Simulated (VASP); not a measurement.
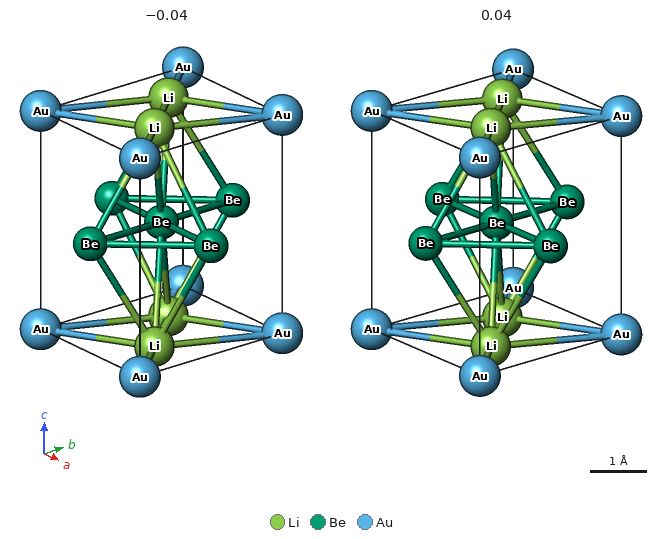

Crystalline Li2Be3Au (a generated structure, set up in P2/m), held at several strains, with the atoms relaxed (per unit of the tabulated number the cell is strained by 0.5 along [3 2 0], −0.5 along [−1 3 0]). The picture shows the first and the last member. A ball-and-stick model of the cell of the calculation, seen slightly off an axis.

Computed with VASP 6.6.1: PBE, VASP PAW PBE potentials, recommended. Set-up: plane-wave cutoff 520 eV; k-point mesh 5 × 5 × 5; occupations fermi-dirac; smearing width 0.05 eV; no spin polarisation.

| strain | energy (meV/atom) |
| --- | --- |
| −0.04 | 1.13 |
| −0.02 | 0.20 |
| −0.01 | 0.04 |
| 0.0 | 0.00 |
| 0.01 | ? |
| 0.02 | 0.20 |
| 0.04 | 1.13 |

> Fill in the missing row.

A parabola through three neighbouring rows (−0.01, 0.0, 0.02) gives, with Lagrange weights, (−0.3333)(0.04) + (1.0000)(0.00) + (0.3333)(0.20) = 0.05 meV/atom. The calculation gives 0.04 meV/atom. The estimate is 0.01 meV/atom too high. From the first member to the last: Li–Li 2.622 → 2.501 Å, Li–Li 2.501 → 2.622 Å, Be–Be 2.180 → 2.256 Å.

The whole series:

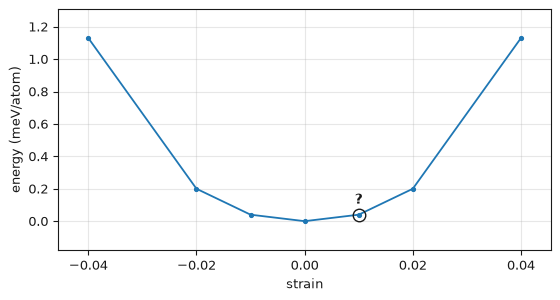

Run times: 7 timed runs behind this (PBE relaxation; inputs of 6 atoms) needed 13 to 28 s of wall time each (median 26 s), on one MPI rank of Intel Xeon 6975P-C (Granite Rapids). Launch command: `mpirun -np 1 vasp_std > vasp.out`. The hosts were shared, so the times are rough.
